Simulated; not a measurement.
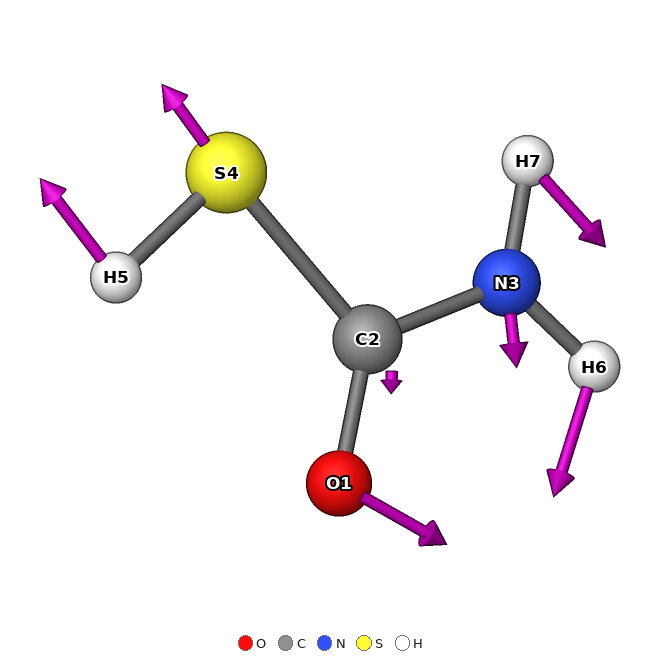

The arrows show one normal mode. Harmonic vibrations computed with RKS PBE0-D4/def2-TZVP at a stationary point of the same level.

> Estimate its harmonic wavenumber.

462 cm⁻¹; it is mode 4 of 15 counted from the lowest.

Cost: the PBE0-D4/def2-TZVP vibrational analysis behind this (7 atoms in its input) took 35 s (wall time) on 4 threads of AMD EPYC 7R43. The host was shared, so the time is rough. The program was a development build.
